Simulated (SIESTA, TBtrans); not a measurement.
# Transport through 17 atomic layers of AlAs(001), As-terminated, between Fe(100) leads (relaxed at zero bias, lead layers held), part 3 of 4

Which level of theory is enough for the transmission of 17 atomic layers of AlAs(001), As-terminated, between Fe(100) leads (relaxed at zero bias, lead layers held)? The current runs along the third cell vector; the first and last atoms are layers of the leads.

SIESTA 5.4.2 and TBtrans 5.4.2; PBE, numerical atomic orbitals (DZP), PseudoDojo norm-conserving files converted to PSML; other levels are named step by step (the session's first sound run).

So far. Step 3 (The electrode): SIESTA lists orbital radii in bohr. The longest on the lead's atoms, 6.58 bohr, is 3.48 Å, so two such orbitals overlap up to 6.96 Å; the nearest atoms of layers two apart are 10.11 Å apart. The projectors of the pseudopotentials let the Hamiltonian reach a little farther than the overlap. Step 4 (The junction at zero bias, case PBE, DZP, periodic): This run is periodic; the leads' self-energies come in only at the next step.

### 5. Transmission at zero bias, case PBE, DZP, periodic

This step: PBE, numerical atomic orbitals (DZP), PseudoDojo norm-conserving files converted to PSML; Hamiltonian of the periodic cell between leads' self-energies (TBtrans 5.4.2).

With the Hamiltonian fixed, the transmission follows on an energy grid along the real axis; no further self-consistency is needed.

The input, TBT.fdf:

```
TS.Voltage 0 eV
TBT.HS DEV.TSHS
%block TBT.k
  8 0 0 0.0
  0 8 0 0.0
  0 0 1 0.0
%endblock TBT.k
%block TBT.Contour.line
  from -1.02 eV to 1.02 eV
  delta 0.04 eV
  method mid-rule
%endblock TBT.Contour.line
TBT.T.Bulk true
TBT.DOS.Gf true
TBT.T.Eig 3
TBT.Elecs.Eta 0.0001 eV
%include DEV.fdf
```

On the command line:

```bash
$ OMP_NUM_THREADS=1 mpirun -n 8 tbtrans TBT.fdf > periodic.tbt0.out
```

The program printed:

```text
[set-up: chosen lines alone; mixer, timer, moment and ruler lines and repeats of a warning are left out throughout]
                           *  WELCOME TO TBtrans  *
reinit: Reading from file TBT.fdf
reinit: System Label: DEV
tbt: Number of transport k-points = 34
tbt: Electronic temperature (reference)             =  300.0000 K
tbt: No applied bias
tbt:           >> Electrodes <<
tbt: >> Left
tbt:   Chemical shift                               =    0.000000 eV
tbt:   Electronic temperature                       =  300.000000 K
tbt:   Electrode self-energy imaginary Eta          =  0.1000E-03 eV
tbt: >> Right
tbt:   Chemical shift                               =    0.000000 eV
tbt:   Electronic temperature                       =  300.000000 K
tbt:   Electrode self-energy imaginary Eta          =  0.1000E-03 eV
ts:              >> TBtrans contour <<
 Left principal cell is perfect!
 Right principal cell is perfect!
Region (27): [A]-device
  [ 13 -- 39 ]
  [ 1 -- 12 ]
  [ 13 -- 18 ]
  [ 40 -- 51 ]
  [ 32 -- 39 ]
Region (5): [TRI] device region
tbt: [memory] sum of electrode and sparse: 24.148 MB
tbt: Estimated file size of DEV.TBT_UP.nc: 6.082 MB
[...]
Currents (ensure entire Fermi function window):
Left -> Right, V [V] / I [A]:  0.00000     V /  0.00000     A
Left -> Right, V [V] / P [W]:  0.00000     V /  0.00000     W
[...]
tbt: Estimated file size of DEV.TBT_DN.nc: 6.082 MB
[...]
Currents (ensure entire Fermi function window):
Left -> Right, V [V] / I [A]:  0.00000     V /  0.00000     A
Left -> Right, V [V] / P [W]:  0.00000     V /  0.00000     W
```

Wall time 7.9 min (8 MPI ranks of Arm Neoverse V2, shared host); peak memory 0.69 GiB.

This step gave:

- transmission at the Fermi level, spin up: 3.73e-4
- transmission at the Fermi level, spin down: 4.32e-5
- open channels, spin up: 4.151
- open channels, spin down: 1.904
- conductance: 2.43e-4 G₀
- junction conductance: 1.18e11 S/m²

Each spin. The transmission by energy, zero at the Fermi level:

| energy (eV) | up | down |
| --- | --- | --- |
| -1.000 | 6.6e-4 | 3.0e-5 |
| -0.800 | 5.5e-4 | 2.1e-5 |
| -0.600 | 3.3e-4 | 5.4e-5 |
| -0.400 | 2.9e-4 | 1.0e-4 |
| -0.200 | 2.1e-4 | 1.2e-4 |
| 0.000 | 3.7e-4 | 4.3e-5 |
| 0.200 | 2.8e-4 | 9.6e-4 |
| 0.400 | 5.0e-4 | 3.3e-4 |
| 0.600 | 7.8e-4 | 0.00795 |
| 0.800 | 0.0104 | 0.00250 |
| 0.840 | 0.0456 | 0.0575 |
| 0.880 | 0.0886 | 0.0135 |
| 0.960 | 0.131 | 0.0376 |
| 1.000 | 0.114 | 0.0372 |

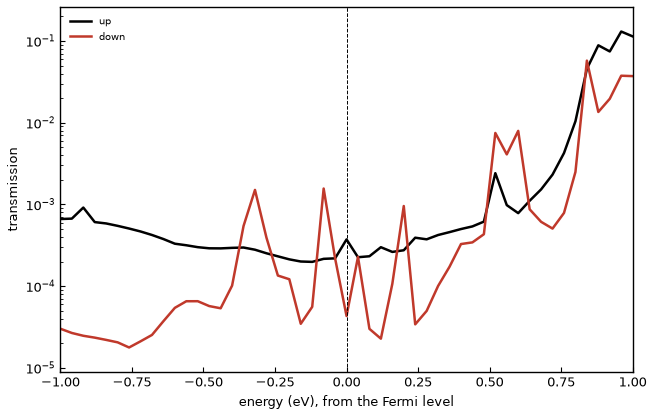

Transmission against energy.

At the mean Fermi level; k in fractions of b1, b2. Transmission by k, spin up:

| k1 | k2 | weight | t |
| --- | --- | --- | --- |
| -0.375 | 0 | 0.03125 | 4.46e-4 |
| -0.25 | 0 | 0.03125 | 3.51e-4 |
| -0.125 | 0 | 0.03125 | 6.03e-5 |
| 0 | 0 | 0.01562 | 0.008881 |
| 0.5 | 0 | 0.01562 | 5.41e-4 |
| -0.375 | 0.125 | 0.03125 | 5.32e-6 |
| -0.25 | 0.125 | 0.03125 | 2.40e-5 |
| -0.125 | 0.125 | 0.03125 | 1.03e-4 |
| 0 | 0.125 | 0.03125 | 5.97e-5 |
| 0.125 | 0.125 | 0.03125 | 1.03e-4 |
| 0.25 | 0.125 | 0.03125 | 2.40e-5 |
| 0.375 | 0.125 | 0.03125 | 5.32e-6 |
| 0.5 | 0.125 | 0.03125 | 1.87e-6 |
| -0.375 | 0.25 | 0.03125 | 1.84e-6 |
| -0.25 | 0.25 | 0.03125 | 1.01e-6 |
| -0.125 | 0.25 | 0.03125 | 2.38e-5 |
| 0 | 0.25 | 0.03125 | 3.52e-4 |
| 0.125 | 0.25 | 0.03125 | 2.38e-5 |
| 0.25 | 0.25 | 0.03125 | 1.01e-6 |
| 0.375 | 0.25 | 0.03125 | 1.84e-6 |
| 0.5 | 0.25 | 0.03125 | 2.88e-6 |
| -0.375 | 0.375 | 0.03125 | 8.32e-6 |
| -0.25 | 0.375 | 0.03125 | 1.87e-6 |
| -0.125 | 0.375 | 0.03125 | 5.27e-6 |
| 0 | 0.375 | 0.03125 | 4.52e-4 |
| 0.125 | 0.375 | 0.03125 | 5.27e-6 |
| 0.25 | 0.375 | 0.03125 | 1.87e-6 |
| 0.375 | 0.375 | 0.03125 | 8.32e-6 |
| 0.5 | 0.375 | 0.03125 | 3.47e-6 |
| -0.375 | 0.5 | 0.03125 | 3.57e-6 |
| -0.25 | 0.5 | 0.03125 | 2.92e-6 |
| -0.125 | 0.5 | 0.03125 | 1.81e-6 |
| 0 | 0.5 | 0.01562 | 5.54e-4 |
| 0.5 | 0.5 | 0.01562 | 0.009749 |

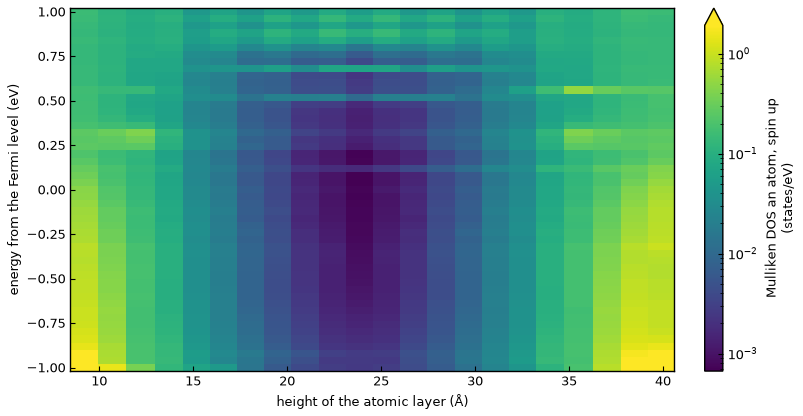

Mulliken DOS an atom, spin up over height of the atomic layer and energy from the Fermi level.

At the mean Fermi level; k in fractions of b1, b2. Transmission by k, spin down:

| k1 | k2 | weight | t |
| --- | --- | --- | --- |
| -0.375 | 0 | 0.03125 | 6.00e-5 |
| -0.25 | 0 | 0.03125 | 2.19e-5 |
| -0.125 | 0 | 0.03125 | 1.03e-4 |
| 0 | 0 | 0.01562 | 5.38e-7 |
| 0.5 | 0 | 0.01562 | 1.97e-4 |
| -0.375 | 0.125 | 0.03125 | 1.69e-6 |
| -0.25 | 0.125 | 0.03125 | 5.57e-8 |
| -0.125 | 0.125 | 0.03125 | 5.26e-8 |
| 0 | 0.125 | 0.03125 | 1.01e-4 |
| 0.125 | 0.125 | 0.03125 | 5.26e-8 |
| 0.25 | 0.125 | 0.03125 | 5.57e-8 |
| 0.375 | 0.125 | 0.03125 | 1.69e-6 |
| 0.5 | 0.125 | 0.03125 | 1.94e-6 |
| -0.375 | 0.25 | 0.03125 | 1.18e-7 |
| -0.25 | 0.25 | 0.03125 | 6.89e-9 |
| -0.125 | 0.25 | 0.03125 | 5.20e-8 |
| 0 | 0.25 | 0.03125 | 2.20e-5 |
| 0.125 | 0.25 | 0.03125 | 5.20e-8 |
| 0.25 | 0.25 | 0.03125 | 6.89e-9 |
| 0.375 | 0.25 | 0.03125 | 1.18e-7 |
| 0.5 | 0.25 | 0.03125 | 6.54e-6 |
| -0.375 | 0.375 | 0.03125 | 1.21e-4 |
| -0.25 | 0.375 | 0.03125 | 1.02e-7 |
| -0.125 | 0.375 | 0.03125 | 1.60e-6 |
| 0 | 0.375 | 0.03125 | 5.74e-5 |
| 0.125 | 0.375 | 0.03125 | 1.60e-6 |
| 0.25 | 0.375 | 0.03125 | 1.02e-7 |
| 0.375 | 0.375 | 0.03125 | 1.21e-4 |
| 0.5 | 0.375 | 0.03125 | 7.27e-5 |
| -0.375 | 0.5 | 0.03125 | 7.57e-5 |
| -0.25 | 0.5 | 0.03125 | 6.18e-6 |
| -0.125 | 0.5 | 0.03125 | 2.37e-6 |
| 0 | 0.5 | 0.01562 | 2.19e-4 |
| 0.5 | 0.5 | 0.01562 | 7.89e-4 |

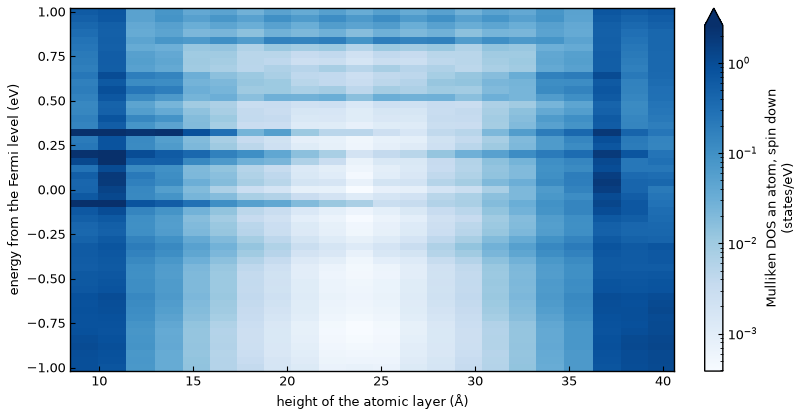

Mulliken DOS an atom, spin down over height of the atomic layer and energy from the Fermi level.

Each spin. Open channels of the lead against energy, zero at the Fermi level:

| energy (eV) | up | down |
| --- | --- | --- |
| -1.000 | 5.86 | 4.54 |
| -0.880 | 5.58 | 5.72 |
| -0.760 | 4.96 | 5.22 |
| -0.640 | 5.02 | 5.47 |
| -0.520 | 4.71 | 3.98 |
| -0.400 | 4.28 | 3.73 |
| -0.280 | 4.71 | 2.92 |
| -0.160 | 4.21 | 2.09 |
| -0.040 | 3.96 | 1.90 |
| 0.000 | 4.15 | 1.90 |
| 0.040 | 4.03 | 1.84 |
| 0.160 | 2.86 | 1.47 |
| 0.280 | 2.17 | 1.34 |
| 0.400 | 1.95 | 1.65 |
| 0.520 | 2.17 | 1.81 |
| 0.640 | 2.17 | 2.31 |
| 0.760 | 2.17 | 2.44 |
| 0.880 | 2.17 | 2.81 |
| 1.000 | 2.17 | 3.99 |

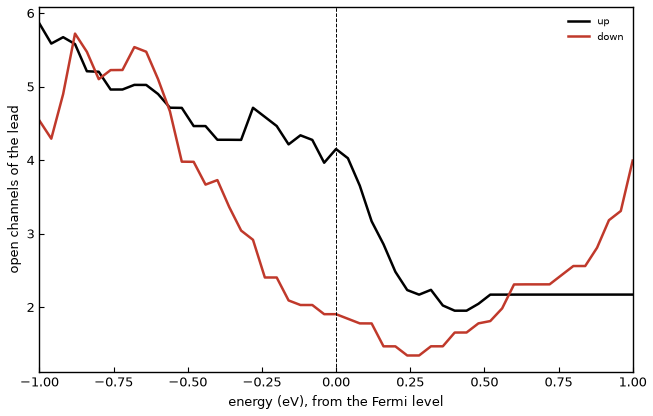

Open channels of the lead against energy.

Each spin; device region. Density of states against energy, zero at the Fermi level; read off at these points; values in states/eV:

| energy (eV) | up | down |
| --- | --- | --- |
| -1.000 | 20.8 | 9.24 |
| -0.840 | 10.4 | 10.2 |
| -0.680 | 8.78 | 9.90 |
| -0.520 | 7.76 | 7.75 |
| -0.400 | 7.00 | 6.80 |
| -0.320 | 7.57 | 7.84 |
| -0.240 | 6.33 | 4.78 |
| -0.080 | 5.12 | 23.4 |
| 0.000 | 4.43 | 8.52 |
| 0.080 | 3.40 | 10.1 |
| 0.240 | 3.36 | 4.60 |
| 0.320 | 4.03 | 80.6 |
| 0.400 | 1.99 | 4.38 |
| 0.520 | 2.03 | 4.55 |
| 0.560 | 3.25 | 5.42 |
| 0.680 | 2.27 | 3.95 |
| 0.840 | 2.61 | 5.80 |
| 0.880 | 2.84 | 4.54 |
| 0.960 | 2.91 | 7.00 |
| 1.000 | 2.51 | 7.48 |

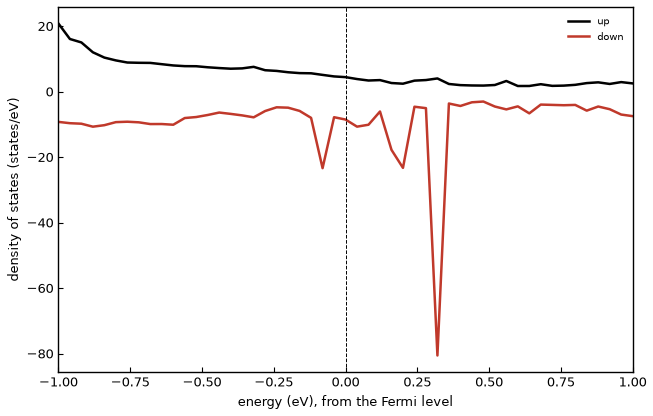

Density of states against energy. Down spins are drawn negative.

The eigenchannel transmission by energy, zero at the Fermi level:

| energy (eV) | channel 1 up | channel 2 up | channel 3 up | channel 1 down | channel 2 down | channel 3 down |
| --- | --- | --- | --- | --- | --- | --- |
| -1.000 | 5.9e-4 | 5.9e-5 | 1.3e-5 | 2.4e-5 | 6.4e-6 | 3.1e-8 |
| -0.800 | 5.1e-4 | 3.2e-5 | 4.6e-6 | 1.9e-5 | 1.7e-6 | 9.9e-9 |
| -0.600 | 3.1e-4 | 1.8e-5 | 1.7e-6 | 5.4e-5 | 7.9e-7 | 2.5e-8 |
| -0.400 | 2.8e-4 | 1.8e-5 | 7.8e-7 | 1.0e-4 | 4.4e-7 | 5.1e-8 |
| -0.200 | 2.0e-4 | 1.5e-5 | 4.1e-7 | 1.2e-4 | 1.2e-6 | 6.8e-8 |
| 0.000 | 3.5e-4 | 2.1e-5 | 2.0e-7 | 3.8e-5 | 4.7e-6 | 4.7e-8 |
| 0.200 | 2.4e-4 | 3.1e-5 | 7.3e-8 | 9.5e-4 | 2.3e-6 | 1.8e-8 |
| 0.400 | 4.4e-4 | 5.9e-5 | 1.3e-9 | 2.8e-4 | 4.5e-5 | 8.6e-9 |
| 0.600 | 6.6e-4 | 1.2e-4 | 3.5e-8 | 0.00795 | 6.1e-7 | 1.1e-7 |
| 0.800 | 0.0101 | 3.1e-4 | 1.4e-7 | 0.00248 | 1.2e-5 | 4.8e-7 |
| 1.000 | 0.0902 | 0.0236 | 3.3e-7 | 0.0371 | 1.2e-4 | 7.0e-6 |

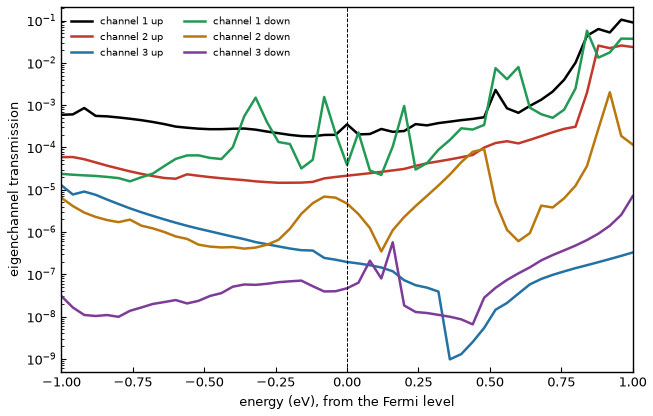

Eigenchannel transmission, plotted against energy.

The conductance is 2.4e-4 G0. That is a thermal mean; T at the Fermi level itself gives 2.1e-4 G0, and T(E) is not smooth near it. By hand: With G0 = 2e²/h = 77.48 µS, G = 2.4e-4 × 77.48 µS = 0.0188 µS, a resistance of 53.1 MΩ a cell. Per area that is a resistance of 8.51 Ω µm². The largest transmission for spin up lies at k = (0.50, 0.50), 0.0097. The largest transmission for spin down lies at k = (0.50, 0.50), 7.9e-4.

### 6. The junction at zero bias, case basis SZP

This step: PBE, numerical atomic orbitals (SZP), PseudoDojo norm-conserving files converted to PSML; periodic run of the junction (SIESTA 5.4.2).

Changed here: basis SZP. A smaller basis is cheaper as a rule and a larger one more complete; the conductance shows what that is worth. The electrode was run again at this level first.

The input, DEV.fdf:

```
SystemLabel DEV
NumberOfAtoms 51
NumberOfSpecies 3
%block ChemicalSpeciesLabel
  1 26 Fe
  2 33 As
  3 13 Al
%endblock ChemicalSpeciesLabel
LatticeConstant 1.0 Ang
%block LatticeVectors
  4.002224 0.000000 0.000000
  0.000000 4.002224 0.000000
  0.000000 0.000000 49.100556
%endblock LatticeVectors
AtomicCoordinatesFormat Ang
%block AtomicCoordinatesAndAtomicSpecies
  0.000000 0.000000 0.707500 1
  2.001112 2.001112 0.707500 1
  2.001112 0.000000 2.122500 1
  0.000000 2.001112 2.122500 1
  0.000000 0.000000 3.537500 1
  2.001112 2.001112 3.537500 1
  2.001112 0.000000 4.952500 1
  0.000000 2.001112 4.952500 1
  0.000000 0.000000 6.367500 1
  2.001112 2.001112 6.367500 1
  2.001112 0.000000 7.782500 1
  0.000000 2.001112 7.782500 1
  -0.000000 0.000000 9.189755 1
  2.001112 2.001112 9.188680 1
  2.001112 0.000000 10.613113 1
  0.000000 2.001112 10.654408 1
  0.000000 0.000000 12.211918 2
  2.001112 0.000000 13.720136 3
  2.001112 2.001112 15.143368 2
  0.000000 2.001112 16.599850 3
  -0.000000 0.000000 18.048654 2
  2.001112 0.000000 19.498671 3
  2.001112 2.001112 20.946864 2
  0.000000 2.001112 22.394465 3
  0.000000 0.000000 23.841852 2
  2.001112 0.000000 25.291032 3
  2.001112 2.001112 26.740313 2
  0.000000 2.001112 28.186798 3
  0.000000 0.000000 29.635120 2
  2.001112 0.000000 31.085666 3
  2.001112 2.001112 32.543921 2
  0.000000 2.001112 33.966028 3
  0.000000 -0.000000 35.475716 2
  2.001112 0.000000 37.030746 1
  0.000000 2.001112 37.074779 1
  0.000000 0.000000 38.494227 1
  2.001112 2.001112 38.495455 1
  2.001112 0.000000 39.905301 1
  0.000000 2.001112 39.908096 1
  0.000000 0.000000 41.318056 1
  2.001112 2.001112 41.318056 1
  2.001112 0.000000 42.733056 1
  0.000000 2.001112 42.733056 1
  0.000000 0.000000 44.148056 1
  2.001112 2.001112 44.148056 1
  2.001112 0.000000 45.563056 1
  0.000000 2.001112 45.563056 1
  0.000000 0.000000 46.978056 1
  2.001112 2.001112 46.978056 1
  2.001112 0.000000 48.393056 1
  0.000000 2.001112 48.393056 1
%endblock AtomicCoordinatesAndAtomicSpecies
%block DM.InitSpin
  1 2.50
  2 2.50
  3 2.50
  4 2.50
  5 2.50
  6 2.50
  7 2.50
  8 2.50
  9 2.50
  10 2.50
  11 2.50
  12 2.50
  13 2.50
  14 2.50
  15 2.50
  16 2.50
  34 2.50
  35 2.50
  36 2.50
  37 2.50
  38 2.50
  39 2.50
  40 2.50
  41 2.50
  42 2.50
  43 2.50
  44 2.50
  45 2.50
  46 2.50
  47 2.50
  48 2.50
  49 2.50
  50 2.50
  51 2.50
%endblock DM.InitSpin
XC.Functional GGA
XC.Authors PBE
PAO.BasisSize SZP
PAO.EnergyShift 0.01 Ry
PAO.SplitNorm 0.15
Mesh.Cutoff 300 Ry
ElectronicTemperature 300 K
Spin polarized
MaxSCFIterations 200
SCF.MustConverge true
SCF.DM.Tolerance 0.0001
SCF.H.Tolerance 0.001 eV
SCF.Mixer.Method Pulay
SCF.Mixer.Weight 0.05
SCF.Mixer.History 10
WriteMullikenPop 1
%block kgrid.MonkhorstPack
  6 0 0 0.0
  0 6 0 0.0
  0 0 2 0.0
%endblock kgrid.MonkhorstPack
%block TS.Elecs
  Left
  Right
%endblock TS.Elecs
%block TS.Elec.Left
  HS ELEC.TSHS
  DM-init bulk
  chemical-potential Left
  semi-inf-direction -A3
  electrode-position 1
  bulk true
  Eta 0.0001 eV
  Out-of-core false
  tbt.Out-of-core false
%endblock TS.Elec.Left
%block TS.Elec.Right
  HS ELEC.TSHS
  DM-init bulk
  chemical-potential Right
  semi-inf-direction +A3
  electrode-position end -1
  bulk true
  Eta 0.0001 eV
  Out-of-core false
  tbt.Out-of-core false
%endblock TS.Elec.Right
%block TS.ChemPots
  Left
  Right
%endblock TS.ChemPots
%block TS.ChemPot.Left
  mu V/2
  contour.eq
    begin
      C-Left
      T-Left
    end
%endblock TS.ChemPot.Left
%block TS.Contour.C-Left
  part circle
  from -110.0 eV + V/2 to -10 kT + V/2
  points 40
  method g-legendre
%endblock TS.Contour.C-Left
%block TS.Contour.T-Left
  part tail
  from prev to inf
  points 10
  method g-fermi
%endblock TS.Contour.T-Left
%block TS.ChemPot.Right
  mu -V/2
  contour.eq
    begin
      C-Right
      T-Right
    end
%endblock TS.ChemPot.Right
%block TS.Contour.C-Right
  part circle
  from -110.0 eV - V/2 to -10 kT - V/2
  points 40
  method g-legendre
%endblock TS.Contour.C-Right
%block TS.Contour.T-Right
  part tail
  from prev to inf
  points 10
  method g-fermi
%endblock TS.Contour.T-Right
TS.Elecs.Neglect.Principal true
TS.Contours.Eq.Pole 2.5 eV
%block TS.Contours.nEq
  neq
%endblock TS.Contours.nEq
%block TS.Contour.nEq.neq
  part line
  from -|V|/2 - 5 kT to |V|/2 + 5 kT
  delta 0.02 eV
  method mid-rule
%endblock TS.Contour.nEq.neq
SaveElectrostaticPotential true
DM.UseSaveDM true
SolutionMethod diagon
TS.HS.Save true
```

On the command line:

```bash
$ OMP_NUM_THREADS=1 mpirun -n 8 siesta DEV.fdf > szp.scf0.out
```

The program printed:

```text
[...]
initatomlists: Number of atoms, orbitals, and projectors:     51   640   918
siesta: k-grid: Number of k-points = 46
Attempting to read DM from file... Failed...
InitMesh: MESH = 48 x 48 x 512 = 1179648
[...]
iscf     Eharris(eV)        E_KS(eV)     FreeEng(eV)     dDmax    Ef(eV) dHmax(eV)
[...]
scf:   63  -142379.055543  -142379.055541  -142379.143479  0.000054 -3.868335  0.001138
   scf:   64  -142379.055548  -142379.055545  -142379.143479  0.000039 -3.868320  0.001415
   scf:   65  -142379.055565  -142379.055555  -142379.143481  0.000187 -3.868307  0.001033
   scf:   66  -142379.055556  -142379.055555  -142379.143481  0.000018 -3.868307  0.000962
[...]
SCF Convergence by DM+H criterion
max |DM_out - DM_in|         :     0.0000182871
max |H_out - H_in|      (eV) :     0.0009619990
SCF cycle converged after 66 iterations
siesta:         Total = -142379.055555
siesta:         Fermi =      -3.868307
Job completed
```

It took 27 min on 8 MPI ranks; peak memory 2.3 GiB.

Numbers from this step:

| Property | Result |
| --- | --- |
| free energy | -142379.1435 eV |
| Fermi energy | -3.868 eV |
| orbitals | 640 |

Mulliken moment by element, in μB:

| element | atoms | mean | spread (r.m.s.) | least | largest |
| --- | --- | --- | --- | --- | --- |
| Fe | 34 | 2.23 | 0.20 | 2.11 | 2.77 |
| As | 9 | -0.02 | 0.04 | -0.10 | 0.01 |
| Al | 8 | 0.01 | 0.02 | 0.00 | 0.04 |

The atoms farthest from the mean of their element:

| atom | x, y, z (Å) | Mulliken moment (μB) |
| --- | --- | --- |
| Fe15 | 2.00, 0.00, 10.61 | 2.77 |
| Fe35 | 0.00, 2.00, 37.07 | 2.76 |
| Fe16 | 0.00, 2.00, 10.65 | 2.73 |
| Fe34 | 2.00, 0.00, 37.03 | 2.73 |
| Fe37 | 2.00, 2.00, 38.50 | 2.36 |
| Fe14 | 2.00, 2.00, 9.19 | 2.36 |
| Fe41 | 2.00, 2.00, 41.32 | 2.11 |
| Fe3 | 2.00, 0.00, 2.12 | 2.11 |

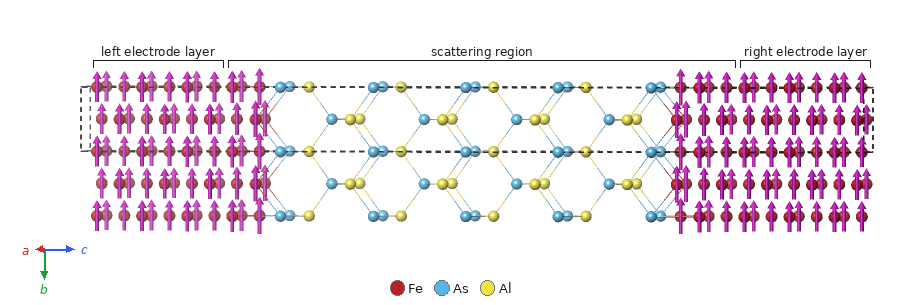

Mulliken moment as arrows, the longest 2.77 μB. Up and down stand for the sign. Arrows give size and sign along the axis of quantisation, drawn up and down the page. 1×2×1 cells are drawn. Some periodic images of atoms are drawn too.

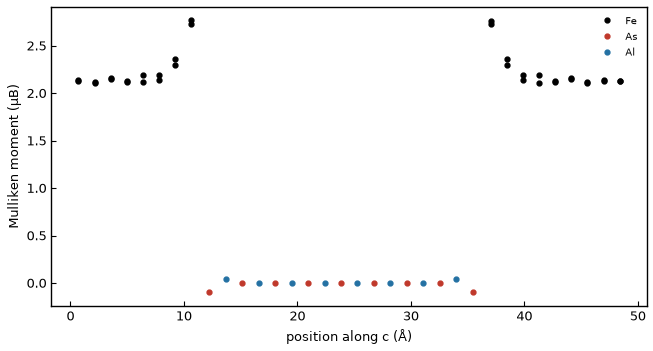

Mulliken moment along the cell.

(Part 3 of 4 ends here.)

[Logs are printed without paths, hosts, clocks, repeated set-up lines and the standing remarks that a program may print on its own settings, such as how far it seeks lower states.]

[Hosts, paths, dates, database ids (printed as entryN), source tags and the programs' standing remarks are cut or masked in the printed files.]

[The hand estimate by Mott's formula is printed only where it lies within 25 % of the full integral.]
